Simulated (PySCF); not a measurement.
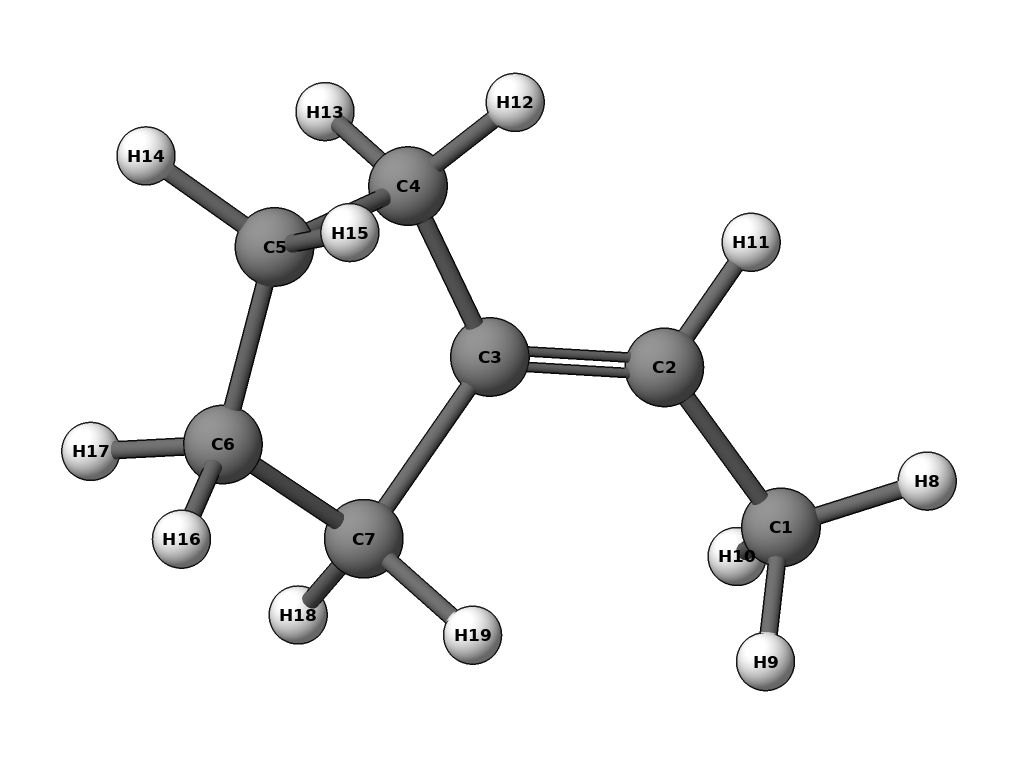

The questions are on isotropic NMR shieldings of the H atoms. Geometry: a frame of a GFN2-xTB molecular-dynamics simulation, not a minimum. Method: GIAO PBE0/pcSseg-1 NMR shielding, non-relativistic, gas phase (PySCF 2.14.0).

> Which H atom is the most shielded (lowest chemical shift)?

H10, H17 (30.17 ppm).

> Which H atom is the least shielded (highest chemical shift)?

H11 (25.66 ppm).

> How wide is the range of H shifts?

4.51 ppm.

List the isotropic NMR shieldings of the H atoms.

```tsv
atom	σ (ppm)
H8	29.90
H9	29.88
H10	30.17
H11	25.66
H12	29.72
H13	27.29
H14	28.97
H15	28.44
H16	28.42
H17	30.17
H18	29.29
H19	27.04
```

The PBE0/pcSseg-1 NMR shielding run behind this (19 atoms in its input) took 66 s (wall time) on one thread (processor not recorded).
